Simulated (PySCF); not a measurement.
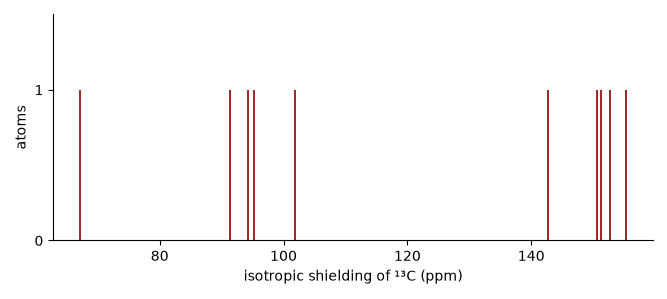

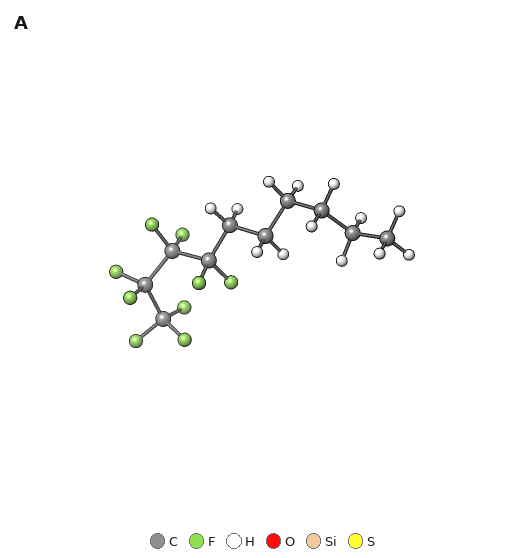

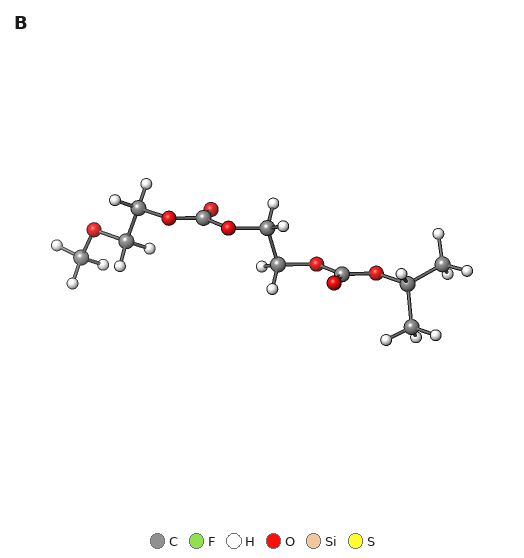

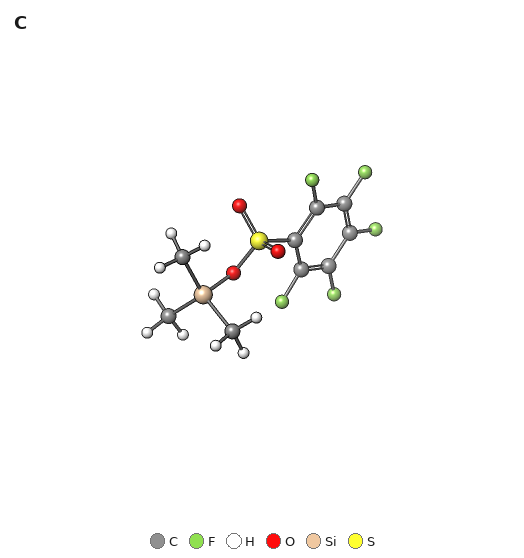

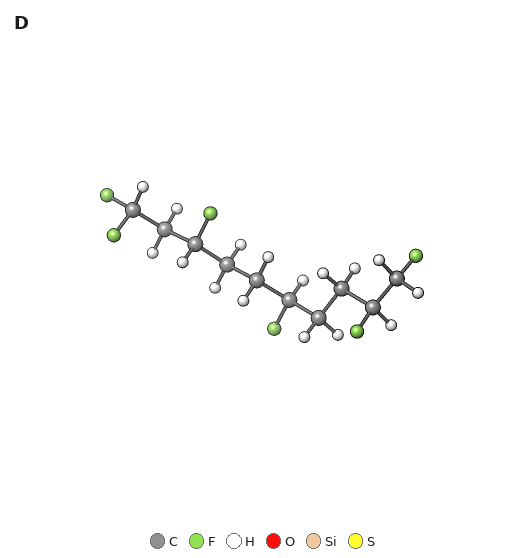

The sticks are computed shieldings of one of the molecules, for one fixed geometry (GFN2-xTB) with near-equal lines merged to their mean. Low shielding means a high chemical shift. Method: GIAO OPBE/pcSseg-1 NMR shielding, non-relativistic, gas phase (PySCF 2.14.0).

> Match the spectrum to a structure.

D, `FC[C@@H](F)CC[C@@H](F)CC[C@@H](F)CC(F)F`. Its 10 C atoms give lines at 67.2, 91.3, 94.2, 95.3, 101.9, 142.7, 150.7, 151.3, 152.7, 155.2 ppm.

The geometry is semi-empirical. Around Si such bond lengths and angles can be off by a tenth of an ångström or more and by several degrees, and values that hang on the shape move with them.

Timing: 4 timed runs behind this (OPBE/pcSseg-1 NMR shielding; inputs of 28 to 35 atoms) took 38 to 51 s of wall time each, on one thread of AMD EPYC 7R43 or Arm Neoverse N1. The hosts were shared with other jobs.
